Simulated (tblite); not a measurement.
**Energy and gradient calculation of SiNH$_{2}$SF$_{2}$ (charge +1)**

The run: energy and gradient calculation of SiNH$_{2}$SF$_{2}$, charge +1. Method and program: GFN1-xTB, U-SCC (tblite 0.8.0).

The geometry is that of the parent species in another charge or spin state. The geometry comes from this level: GFN2-xTB.

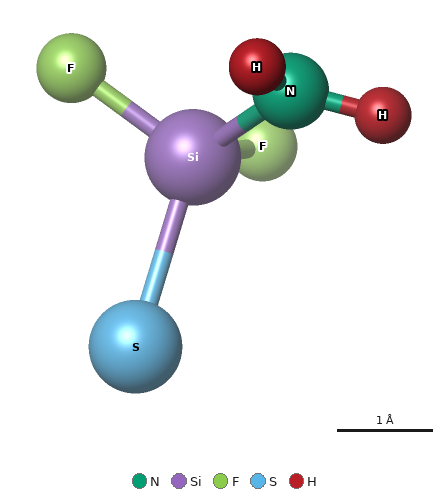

**Figure 1.** The structure (ball-and-stick view, seen at a tilt). Bond lengths as drawn: F–Si 1.59 Å, H–N 1.01 Å, N–Si 1.71 Å and S–Si 2.11 Å.

**Input file (script.py)**
```python
# GFN1-xTB energy and gradient
import json
import numpy as np
from tblite.interface import Calculator

symbols = ["N", "Si", "F", "F", "S", "H", "H"]
numbers = np.array([7, 14, 9, 9, 16, 1, 1])
positions = np.array([  # bohr
    [-1.153375, 1.026329, 1.401969],
    [0.629846, -0.777528, -0.585456],
    [3.045256, -1.703248, 0.949172],
    [-0.922734, -3.291846, -1.144853],
    [1.762000, 0.925834, -4.008846],
    [-2.986996, 1.351891, 1.024553],
    [-0.374015, 2.468568, 2.363462],
])

calculator = Calculator("GFN1-xTB", numbers, positions, charge=1, uhf=0)
calculator.set("verbosity", 0)
calculator.set("accuracy", 0.1)
calculator.add("spin-polarization", 1.0)
result = calculator.singlepoint()

print(f"E(total): {result.get('energy') * 2625.4996:.8f} kJ/mol")
eps = np.atleast_2d(result.get("orbital-energies")) * 27.211386
occ = np.atleast_2d(result.get("orbital-occupations"))
filled = occ.sum(axis=0) if eps.shape[0] == 1 else occ[0]
homo = np.nonzero(filled > 0.5)[0].max()
print("  MO   occupation   energy/eV")
for i in range(max(0, homo - 4), min(eps.shape[1], homo + 5)):
    print(f"{i + 1:4d} {filled[i]:10.4f} {eps[0, i]:12.4f}")
mu = result.get("dipole") * 2.541746
print(f"|mu|: {np.linalg.norm(mu):.4f} D, components " + " ".join(f"{c:.4f}" for c in mu))
q = result.get("charges")
g = result.get("gradient")
print("atom     charge      dE/dx        dE/dy        dE/dz   (Eh/bohr)")
for i, s in enumerate(symbols):
    print(f"{s:<2}{i + 1:<3} {q[i]:9.4f} {g[i, 0]:12.7f} {g[i, 1]:12.7f} {g[i, 2]:12.7f}")
print(f"gradient norm {np.linalg.norm(g):.6f} Eh/bohr")
out = {k: np.asarray(result.get(k)).tolist() for k in ("energy", "gradient", "charges", "dipole", "orbital-energies", "orbital-occupations")}
out.update(symbols=symbols, positions=(positions * 0.529177210903).tolist())
json.dump(out, open("results.json", "w"))
```

Run on 1 thread of Intel Xeon @ 2.50GHz (Skylake/Cascade Lake), 189 GiB of memory available, shared host.

Run as:
```bash
python script.py
```

**The program's output**
```
E(total): -51816.86330162 kJ/mol
  MO   occupation   energy/eV
  11     1.0000     -20.3071
  12     1.0000     -19.9494
  13     1.0000     -19.8786
  14     1.0000     -19.2786
  15     0.9636     -18.8774
  16     0.0364     -18.7080
  17     0.0000     -10.9614
  18     0.0000      -9.8631
  19     0.0000      -9.7455
|mu|: 4.8177 D, components -1.4303 4.5382 -0.7546
atom     charge      dE/dx        dE/dy        dE/dz   (Eh/bohr)
N 1     -0.1757    0.0023553   -0.0164259    0.0078089
Si2      0.6935   -0.0262609    0.0497091    0.0117184
F 3     -0.1495    0.0107376   -0.0080389    0.0059085
F 4     -0.1508   -0.0041296   -0.0139469   -0.0019063
S 5      0.2017    0.0073786   -0.0040757   -0.0106108
H 6      0.2907    0.0089933   -0.0020104   -0.0042698
H 7      0.2901    0.0009257   -0.0052113   -0.0086489
gradient norm 0.066738 Eh/bohr
```

**Results in brief**

- outcome: converged
- total energy: −19.736001 hartree
- basis functions: 34
- largest force: 2.953 eV/Å
- HOMO: −18.88 eV
- LUMO: −18.71 eV
- wall time: 0.82 s
- peak memory: 0.067 GiB
